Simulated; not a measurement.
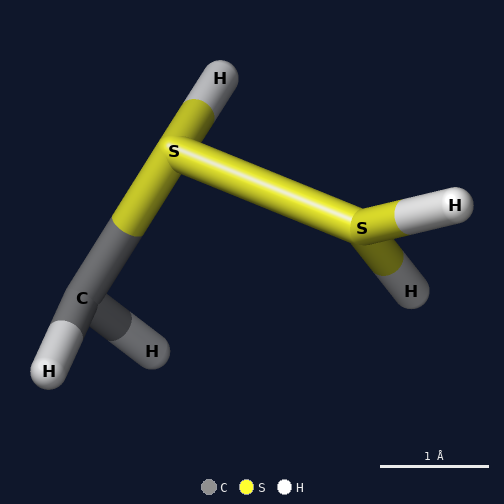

Starting geometry of the run.

The calculation was set up as follows.

```yaml
crystal:
  periodic: [false, false, false]
  atoms:
    - {symbol: C, position_ang: [-0.677046, 0.709942, -0.325555]}
    - {symbol: S, position_ang: [0.977536, 0.365153, 0.275791]}
    - {symbol: S, position_ang: [0.889098, -1.245360, 1.520430]}
    - {symbol: H, position_ang: [-1.122546, -0.174084, -0.776962]}
    - {symbol: H, position_ang: [1.497162, -1.789739, 2.608322]}
    - {symbol: H, position_ang: [-1.251011, 1.053740, 0.535033]}
    - {symbol: H, position_ang: [1.519680, -0.162275, -0.846480]}
    - {symbol: H, position_ang: [0.234777, -2.065683, 0.670844]}
basis:
  gaussian: {orbitals: def2-SVP}
total_charge: 1
hamiltonian: {xc: pbe, dispersion: d4}
relax: {f_tol: 0.03, max_steps: 250}
```

It was started with:

```sh
dft run in.yaml --threads 2 --pin off --events-out ev --progress --plain --max-ram 4352MiB
```

What the program printed (its end):

```
858 factors; their error is unknown
mean field -22762.14353782 eV, -836.4933462800 hartree, gradient 1.4e-5 eV, S^2 0.000000; 1 other end points of the search recorded, 0 dependent functions left out
the calculation of the forces begins
reference -22762.14356751 eV, -836.4933473709 hartree; 21, 21 occupied and 54, 54 virtual orbitals, 858 factors
Total energy: -22762.25996369 eV, -836.4976248516 hartree
Atom 0 at    -0.615358     1.028046    -0.358068 Å, force     0.000593     0.000837     0.002074 eV/Å
Atom 1 at     0.730212     0.111517    -0.161481 Å, force    -0.009177    -0.007609     0.000238 eV/Å
Atom 2 at     0.731531    -2.260102     1.632867 Å, force     0.003236    -0.001285     0.002524 eV/Å
Atom 3 at    -1.458345     0.738916    -1.008096 Å, force     0.002355    -0.000405     0.006677 eV/Å
Atom 4 at     0.828623    -1.506184     2.767120 Å, force    -0.006068     0.000383     0.001327 eV/Å
Atom 5 at    -0.693489     1.936354     0.264575 Å, force     0.003619     0.000876    -0.004172 eV/Å
Atom 6 at     0.465755    -0.868793    -1.083898 Å, force     0.002653     0.004556    -0.008044 eV/Å
Atom 7 at     2.078721    -2.488061     1.608403 Å, force     0.002789     0.002647    -0.000624 eV/Å
Dipole moment:    -0.090353     0.409574    -0.253336 e Å
```

Cost: the calculation behind this (8 atoms in its input) took 46 s (wall time) on 2 threads of Arm Neoverse V1. The host was shared, so the time is rough. The program was a development build.
